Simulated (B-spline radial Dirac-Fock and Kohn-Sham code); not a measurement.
Seaborgium (Z = 106). The calculation used a Dirac–Hartree–Slater potential of the neutral atom, no hole, surface-current nucleus (a radial B-spline solver).

Before looking at the plot, say what to expect. Its caption: L3-subshell internal conversion coefficients against transition energy, at the marked points and joined by straight lines (also across edges).

E1 goes from 0.619 at 39.1 keV to 8.78 × 10⁻⁶ at 2000 keV; M1 goes from 0.634 at 39.1 keV to 8.52 × 10⁻⁶ at 2000 keV; E2 goes from 1160 at 39.1 keV to 2.00 × 10⁻⁵ at 2000 keV; M2 goes from 4350 at 39.1 keV to 3.29 × 10⁻⁵ at 2000 keV.

The computed plot:

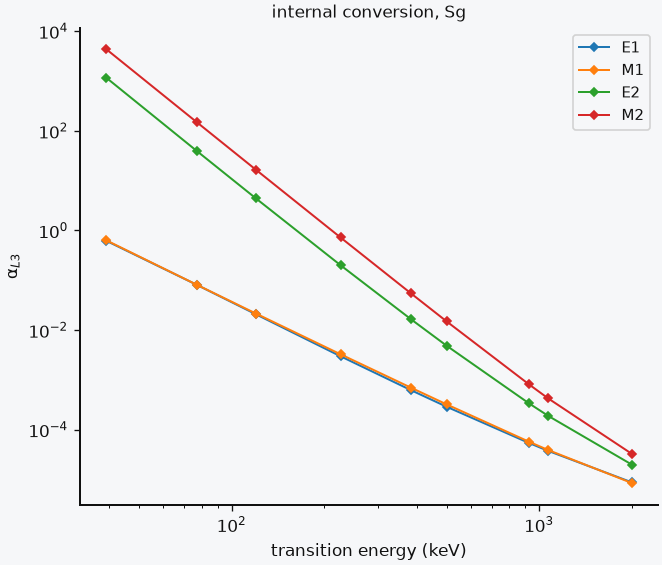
